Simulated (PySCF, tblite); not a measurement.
# C₂H₆F₄GeN₂: geometry, infrared bands and NMR shifts

Aim: predict the infrared bands and NMR shifts of C₂H₆F₄GeN₂ (`C[NH][Ge@@]([NH2])([F])[C](F)(F)F`).

The runs use tblite 0.8.0 and PySCF 2.14.0, with density-fitted response routines of our own; the level of theory stands in each step. All values are computed, except where a source is named. Atoms count from 0, in the outputs and in this text.

### Step 1. The starting structure

15 atoms, charge 0, multiplicity 1; geometry from: force field or distance geometry start.

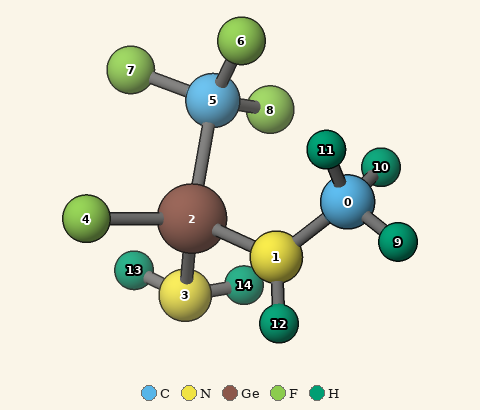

As it starts; carbon blue, nitrogen yellow, germanium brown, fluorine green, hydrogen teal, atoms numbered; sticks join atoms by distance.

### Step 2. Relaxing the molecule with GFN2-xTB

Job settings and geometry (Å):

```
{"job": {"kind": "relax", "xc": "GFN2-xTB", "basis": "xTB"}, "charge": 0, "multiplicity": 1}
C      1.830700     0.921600    -0.457800
N      1.386800     0.017100     0.523300
Ge    -0.360000    -0.299200     0.757600
N     -0.686600    -2.126500     0.564200
F     -0.870900     0.162100     2.389900
C     -1.539600     0.580000    -0.530600
F     -1.177200     1.893800    -0.746500
F     -2.792200     0.619300     0.058700
F     -1.562700    -0.181600    -1.671100
H      2.928200     0.829400    -0.565600
H      1.361200     0.781000    -1.467200
H      1.656000     1.985800    -0.148500
H      2.074500    -0.589400     0.987900
H     -1.716500    -2.256100     0.731500
H     -0.536300    -2.329200    -0.447700
```

Command:

```console
$ OMP_NUM_THREADS=1 python probes_run.py task.json out
```

This one command runs all jobs of the session in turn.

Standard output:

```text
step      E/eV     max force
  0    -927.03289    2.549
  1    -927.33316    1.271
  2    -927.44615    0.931
  3    -927.50516    0.484
  4    -927.52698    0.387
  5    -927.53969    0.454
  6    -927.55598    0.496
  7    -927.57291    0.359
  8    -927.58802    0.323
  9    -927.59955    0.228
 10    -927.60947    0.278
 11    -927.61807    0.243
 12    -927.62608    0.265
 13    -927.63376    0.236
 14    -927.64200    0.282
 15    -927.65296    0.389
 16    -927.66660    0.534
 17    -927.67977    0.464
 18    -927.68870    0.207
 19    -927.69316    0.127
 20    -927.69686    0.182
 21    -927.70224    0.260
 22    -927.70885    0.223
 23    -927.71592    0.202
 24    -927.72256    0.212
 25    -927.72798    0.222
 26    -927.73422    0.265
 27    -927.74068    0.194
 28    -927.74473    0.166
 29    -927.74784    0.151
 30    -927.75145    0.187
 31    -927.75517    0.165
 32    -927.75791    0.167
 33    -927.75946    0.102
 34    -927.76104    0.115
 35    -927.76261    0.095
 36    -927.76409    0.078
 37    -927.76502    0.076
 38    -927.76584    0.074
 39    -927.76653    0.073
 40    -927.76710    0.061
 41    -927.76761    0.059
 42    -927.76824    0.061
 43    -927.76901    0.066
 44    -927.76976    0.059
 45    -927.77038    0.062
 46    -927.77095    0.073
 47    -927.77156    0.060
 48    -927.77218    0.056
 49    -927.77269    0.051
 50    -927.77318    0.074
 51    -927.77389    0.105
 52    -927.77513    0.122
 53    -927.77707    0.110
 54    -927.77927    0.132
 55    -927.78139    0.162
 56    -927.78369    0.148
 57    -927.78556    0.118
 58    -927.78701    0.171
 59    -927.78862    0.117
 60    -927.78973    0.067
 61    -927.79066    0.080
 62    -927.79221    0.143
 63    -927.79386    0.140
 64    -927.79566    0.126
 65    -927.79650    0.104
 66    -927.79725    0.081
 67    -927.79794    0.068
 68    -927.79948    0.085
 69    -927.80051    0.100
 70    -927.80228    0.093
 71    -927.80375    0.128
 72    -927.80548    0.154
 73    -927.80743    0.194
 74    -927.81013    0.095
 75    -927.81206    0.079
 76    -927.81272    0.080
 77    -927.81386    0.090
 78    -927.81536    0.094
 79    -927.81651    0.139
 80    -927.81750    0.068
 81    -927.81834    0.071
 82    -927.81892    0.088
 83    -927.81966    0.070
 84    -927.82037    0.083
 85    -927.82085    0.038
 86    -927.82109    0.037
 87    -927.82123    0.027
 88    -927.82137    0.026
 89    -927.82152    0.026
 90    -927.82163    0.025
 91    -927.82174    0.027
 92    -927.82192    0.029
 93    -927.82222    0.044
 94    -927.82266    0.069
 95    -927.82314    0.074
 96    -927.82349    0.051
 97    -927.82368    0.033
 98    -927.82382    0.032
 99    -927.82398    0.037
100    -927.82419    0.056
101    -927.82448    0.059
102    -927.82477    0.032
103    -927.82492    0.020
104    -927.82497    0.016
105    -927.82500    0.017
106    -927.82504    0.017
107    -927.82509    0.016
108    -927.82513    0.015
109    -927.82518    0.016
110    -927.82523    0.019
111    -927.82529    0.021
112    -927.82535    0.028
113    -927.82541    0.024
114    -927.82547    0.024
115    -927.82553    0.018
116    -927.82556    0.010
117    -927.82558    0.006
```

Along the way: (not every step is listed)

| step | energy from step 0 (eV) | largest force (eV/Å) |
| --- | --- | --- |
| 0 | 0.0000 | 2.5493 |
| 1 | -0.3003 | 1.2710 |
| 2 | -0.4133 | 0.9310 |
| 3 | -0.4723 | 0.4843 |
| 4 | -0.4941 | 0.3868 |
| 5 | -0.5068 | 0.4536 |
| 6 | -0.5231 | 0.4965 |
| 7 | -0.5400 | 0.3592 |
| 8 | -0.5551 | 0.3226 |
| 18 | -0.6558 | 0.2073 |
| 28 | -0.7118 | 0.1662 |
| 38 | -0.7330 | 0.0744 |
| 48 | -0.7393 | 0.0562 |
| 58 | -0.7541 | 0.1709 |
| 68 | -0.7666 | 0.0847 |
| 78 | -0.7825 | 0.0937 |
| 88 | -0.7885 | 0.0264 |
| 98 | -0.7909 | 0.0316 |
| 108 | -0.7922 | 0.0147 |
| 112 | -0.7925 | 0.0278 |
| 113 | -0.7925 | 0.0239 |
| 114 | -0.7926 | 0.0243 |
| 115 | -0.7926 | 0.0175 |
| 116 | -0.7927 | 0.0099 |
| 117 | -0.7927 | 0.0058 |

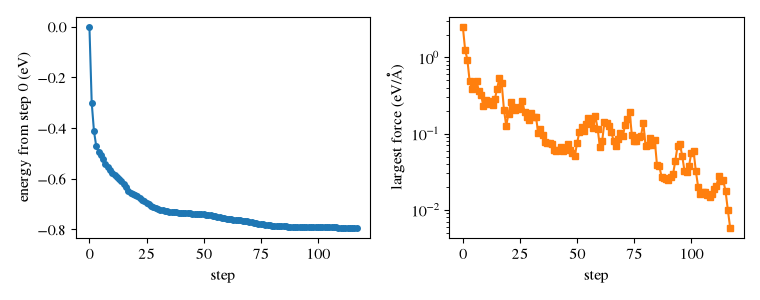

Energy and force, step by step.

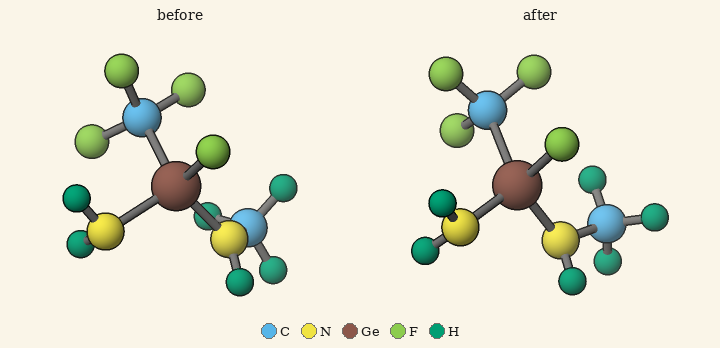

The geometry before (left) and after (right).

Distances of close pairs at the start and the end, largest changes first:

| bond | before (Å) | after (Å) | change (Å) |
| --- | --- | --- | --- |
| Ge2–C5 | 1.955 | 2.049 | +0.094 |
| Ge2–N3 | 1.866 | 1.794 | -0.072 |
| C0–N1 | 1.406 | 1.460 | +0.054 |
| C5–F6 | 1.380 | 1.335 | -0.044 |
| C5–F7 | 1.385 | 1.343 | -0.042 |
| N3–H13 | 1.051 | 1.011 | -0.040 |
| N3–H14 | 1.043 | 1.009 | -0.034 |
| C0–H10 | 1.122 | 1.088 | -0.034 |

The end geometry stands in the next job.

### Step 3. Harmonic vibrations with GFN2-xTB

Job settings and geometry (Å):

```
{"job": {"kind": "ir", "xc": "GFN2-xTB", "basis": "xTB"}, "charge": 0, "multiplicity": 1}
C      1.934558     1.051061    -0.368475
N      1.322868    -0.199103     0.072767
Ge    -0.390816    -0.415678     0.563528
N     -0.718523    -2.154594     0.860251
F     -0.854339     0.318436     2.104929
C     -1.608759     0.629306    -0.710873
F     -1.518830     1.957201    -0.601507
F     -2.896904     0.304491    -0.516335
F     -1.333112     0.330455    -1.993203
H      2.765124     0.823238    -1.038135
H      1.199685     1.636685    -0.917833
H      2.304204     1.655499     0.463454
H      1.979182    -0.771626     0.586281
H     -1.553720    -2.364294     1.390072
H     -0.635033    -2.793087     0.083166
```

Standard output:

```text
mode    cm-1     km/mol
  1      14.7      0.28
  2      59.7      0.46
  3      82.7      7.59
  4      90.5      7.82
  5     109.3      4.23
  6     140.8      6.01
  7     159.0      8.58
  8     180.4     13.68
  9     196.6     14.14
 10     216.1     11.69
 11     227.0      5.11
 12     269.7     36.39
 13     309.6     31.34
 14     435.5     37.29
 15     460.9      4.89
 16     463.4     12.13
 17     477.5    200.30
 18     514.9    314.34
 19     614.9     54.92
 20     638.7      1.91
 21     678.2     77.02
 22     768.3     73.62
 23    1029.8    253.95
 24    1047.7    135.07
 25    1053.4    132.23
 26    1082.7     64.33
 27    1100.8     96.67
 28    1113.8     47.38
 29    1301.1     33.61
 30    1419.4      1.11
 31    1443.0     43.85
 32    1474.6      8.18
 33    1487.2      4.52
 34    2951.1     39.69
 35    2986.3     34.78
 36    3021.9     14.10
 37    3401.3      1.85
 38    3419.7     18.08
 39    3459.0      4.78
```

Which atoms move in the most intense modes:

| cm⁻¹ | km/mol | atoms |
| --- | --- | --- |
| 478 | 200.3 | H12 36 %, N1 19 %, F4 15 %, Ge2 13 % |
| 515 | 314.3 | N3 35 %, H13 30 %, H14 28 % |
| 678 | 77.0 | N3 49 %, H14 17 %, Ge2 17 %, H13 11 % |
| 768 | 73.6 | H13 44 %, H14 40 %, N3 13 % |
| 1030 | 253.9 | C5 65 %, F8 18 % |
| 1048 | 135.1 | C5 27 %, H10 20 %, H12 18 % |
| 1053 | 132.2 | C5 49 %, F7 14 % |
| 1101 | 96.7 | C5 39 %, H9 15 %, F6 13 % |

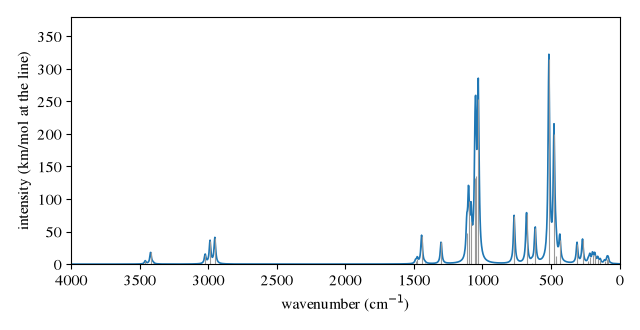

The infrared spectrum from these modes, unscaled. Lines are broadened to a width of 14 cm⁻¹ (Lorentzian).

### Step 4. Shielding tensors: PBE0/pcSseg-1

Settings changed since step 3:

```diff
@@ -1,2 +1,2 @@
-{"job": {"kind": "ir", "xc": "GFN2-xTB", "basis": "xTB"}, "charge": 0, "multiplicity": 1}
+{"job": {"kind": "nmr", "xc": "PBE0", "basis": "pcSseg-1"}, "charge": 0, "multiplicity": 1}
 C      1.934558     1.051061    -0.368475
```

Method: GIAO PBE0/pcSseg-1 NMR shielding, non-relativistic, gas phase.

Standard output:

```text
coarse grid: 64048 points
cycle   1  E = -2664.3863839130  dE =  4.429e-01  |g| = 1.412e+00  |ddm| = 3.614e+00
cycle   2  E = -2663.9735004182  dE =  4.129e-01  |g| = 2.139e+00  |ddm| = 1.938e+00
cycle   3  E = -2664.6438368781  dE = -6.703e-01  |g| = 1.968e-01  |ddm| = 1.335e+00
cycle   4  E = -2664.6484322985  dE = -4.595e-03  |g| = 9.509e-02  |ddm| = 1.647e-01
cycle   5  E = -2664.6495500507  dE = -1.118e-03  |g| = 2.407e-02  |ddm| = 6.583e-02
cycle   6  E = -2664.6496580592  dE = -1.080e-04  |g| = 5.778e-03  |ddm| = 1.879e-02
cycle   7  E = -2664.6496631166  dE = -5.057e-06  |g| = 9.736e-04  |ddm| = 4.464e-03
final grid: 136088 points
cycle   8  E = -2664.6496286415  dE = -4.173e-08  |g| = 1.078e-03  |ddm| = 1.861e-03
cycle   9  E = -2664.6496285234  dE =  1.181e-07  |g| = 1.414e-03  |ddm| = 1.831e-03
cycle  10  E = -2664.6496288467  dE = -3.233e-07  |g| = 1.318e-04  |ddm| = 9.432e-04
cycle  11  E = -2664.6496288502  dE = -3.525e-09  |g| = 3.393e-05  |ddm| = 1.256e-04
cycle  12  E = -2664.6496288503  dE = -1.419e-10  |g| = 2.415e-06  |ddm| = 1.837e-05
converged SCF energy = -2664.6496288503

GIAO shielding tensors (ppm)
atom      isotropic    diamagn.    paramagn.     s11        s22        s33       span
  0 C      153.778     243.428     -89.651    129.890    144.462    186.982     57.092
  1 N      228.911     326.578     -97.667    201.284    221.284    264.165     62.881
  2 Ge    1320.455    2755.609   -1435.154   1206.935   1299.189   1455.242    248.307
  3 N      251.480     320.674     -69.195    211.891    267.214    275.333     63.442
  4 F      349.101     477.490    -128.389    315.090    326.229    405.985     90.895
  5 C       50.838     251.237    -200.398     47.151     49.927     55.437      8.286
  6 F      240.563     474.883    -234.321    148.890    245.130    327.668    178.778
  7 F      243.506     472.896    -229.390    152.320    240.503    337.696    185.376
  8 F      242.547     476.257    -233.709    147.900    246.651    333.091    185.192
  9 H       28.704      27.890       0.815     23.390     26.125     36.597     13.208
 10 H       28.704      30.167      -1.463     23.165     29.243     33.704     10.539
 11 H       28.614      28.249       0.365     23.224     26.191     36.427     13.203
 12 H       30.657      32.862      -2.205     20.791     29.562     41.617     20.825
 13 H       30.733      29.679       1.054     22.721     25.914     43.563     20.842
 14 H       30.982      31.459      -0.477     23.026     26.101     43.818     20.791
```

It took 68 s on 1 thread of AMD EPYC 7R43, shared host; peak memory 1 GiB.

The references, computed at this level on geometries of the same kind, shield at (ppm): 1H TMS 31.72, 13C TMS 186.9, 19F CFCl3 170.9, 15N NH3 267.7, 73Ge GeMe4 1331. Their shielding less the atom's gives the shift. The references are single molecules in the gas phase, so shifts against H2O, NH3, PH3, H3PO4 or CFCl3 are not on the usual liquid scales and can be off by tens of ppm. Atoms listed in one row are averaged.

| atoms | environment | σ (ppm) | δ (ppm) |
| --- | --- | --- | --- |
| C5 | CF3 carbon | 50.8 | 136.1 |
| C0 | methyl carbon bonded to N | 153.8 | 33.1 |
| H9, H10, H11 | hydrogen on a methyl carbon bonded to N | 28.67 | 3.04 |
| H12 | hydrogen on a nitrogen bonded to C, Ge | 30.66 | 1.06 |
| H13, H14 | hydrogen on a nitrogen bonded to Ge | 30.86 | 0.86 |
| N1 | nitrogen bonded to C, Ge, H | 228.9 | 38.8 |
| N3 | nitrogen bonded to Ge, 2 H | 251.5 | 16.2 |
| Ge2 | germanium bonded to C, F, 2 N | 1320 | 11 |
| F6, F7, F8 | fluorine of a CF3 group | 242.2 | -71.3 |
| F4 | fluorine bonded to Ge | 349.1 | -178.2 |

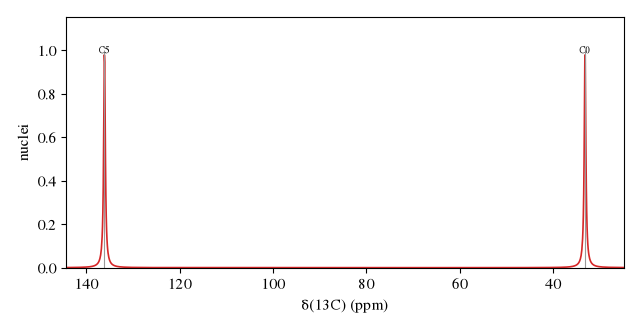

13C lines at the computed shifts, without couplings. Lines are broadened to a width of 0.41 ppm (Lorentzian).

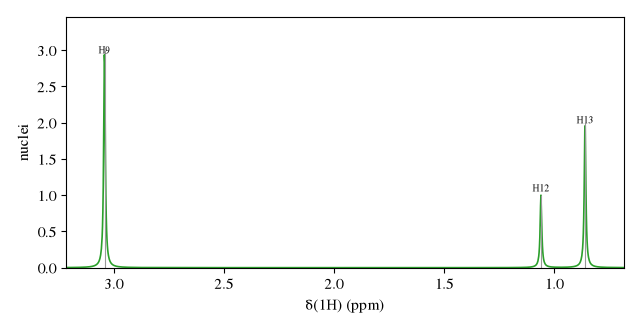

1H lines at the computed shifts, without couplings. Lines are broadened to a width of 0.01 ppm (Lorentzian).

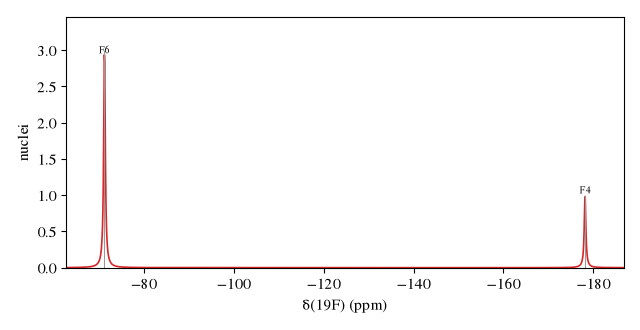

19F lines at the computed shifts, without couplings. Lines are broadened to a width of 0.43 ppm (Lorentzian).

The run also stored atomic charges by several schemes (e):

| atoms | Mulliken | IAO | Hirshfeld | ESP fit |
| --- | --- | --- | --- | --- |
| C0 | -0.09 | -0.30 | -0.07 | -0.21 |
| N1 | -0.77 | -0.64 | -0.24 | -0.61 |
| Ge2 | 1.37 | 1.31 | 0.52 | 0.77 |
| N3 | -0.67 | -0.80 | -0.31 | -0.94 |
| F4 | -0.50 | -0.54 | -0.27 | -0.33 |
| C5 | 0.50 | 0.55 | 0.17 | 0.27 |
| F6, F7, F8 | -0.27 | -0.28 | -0.10 | -0.14 |

ESP fit charges:

C0 -0.21; N1 -0.61; Ge2 0.77; N3 -0.94; F4 -0.33; C5 0.27; F6 -0.12; F7 -0.15; F8 -0.14; H9 0.11; H10 0.11; H11 0.12; H12 0.37; H13 0.40; H14 0.37

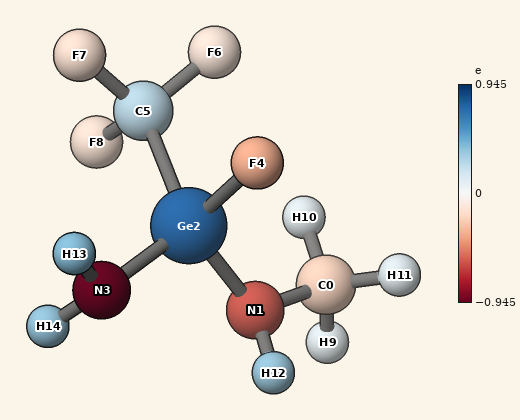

ESP fit charges, as colours on the atoms.

Mayer bond orders: C0–N1 0.95, N1–Ge2 0.96, Ge2–N3 1.00, Ge2–F4 0.80, Ge2–C5 0.73, C5–F6 0.96, C5–F7 0.96, C5–F8 0.94.

### Step 5. What came out

```
                                                                 quantity                 value
                                strongest single infrared mode (GFN2-xTB)  515 cm⁻¹, 314 km/mol
                                             zero-point energy (GFN2-xTB)         57.0 kcal/mol
                                   13C shifts against TMS (PBE0/pcSseg-1)       136.1, 33.1 ppm
   1H shifts against TMS (PBE0/pcSseg-1, means over atoms taken as alike)  3.04, 1.06, 0.86 ppm
                                   15N shifts against NH3 (PBE0/pcSseg-1)        38.8, 16.2 ppm
                                73Ge shifts against GeMe4 (PBE0/pcSseg-1)                11 ppm
19F shifts against CFCl3 (PBE0/pcSseg-1, means over atoms taken as alike)     -71.3, -178.2 ppm
```

What this shows: Over 117 steps the energy fell by 0.793 eV; of the close pairs, Ge2–C5 changed most, 1.955 to 2.049 Å. All 39 modes are real, so the xTB geometry is a minimum. The strongest single mode, at 515 cm⁻¹, has its largest shares on N3, H13 and H14 (the list is cut at 3 atoms). Unscaled tight-binding wavenumbers are off by several per cent, some by more. Its intensities can rank the bands wrongly. The most deshielded hydrogen is H9, H10, H11 (mean) (hydrogen on a methyl carbon bonded to N), at 3.04 ppm: its carbon carries N, an electronegative neighbour. At PBE0/pcSseg-1: The largest span, 248 ppm, is at Ge2, where the paramagnetic term is -1435 ppm. Spin-orbit coupling is left out, which matters for shieldings and couplings at and beside the heavy atoms.
